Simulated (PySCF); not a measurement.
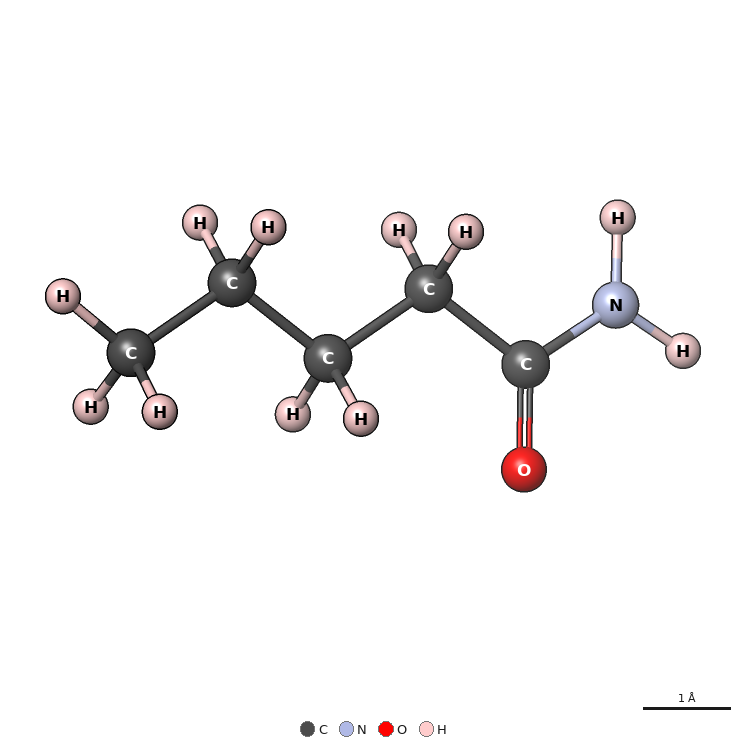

Ball-and-stick drawing of a structure. Double and triple bonds are drawn as two and three sticks.

The geometry was computed by an optimisation with PBE0-D3(BJ)/def2-SVP. No frequency run is at hand to confirm it as a minimum.

Question: Give the formula.

Answer: C5H11NO, 18 atoms: 5 carbon, 11 hydrogen, 1 nitrogen and 1 oxygen.

Question: Count the bonded pairs by element.

Answer: 9 C–H, 4 C–C, 2 N–H, 1 C–N, 1 C–O.

Time and hardware: the PBE0-D3(BJ)/def2-SVP geometry optimisation behind this (18 atoms in its input) needed 69 s on one thread (processor not recorded).
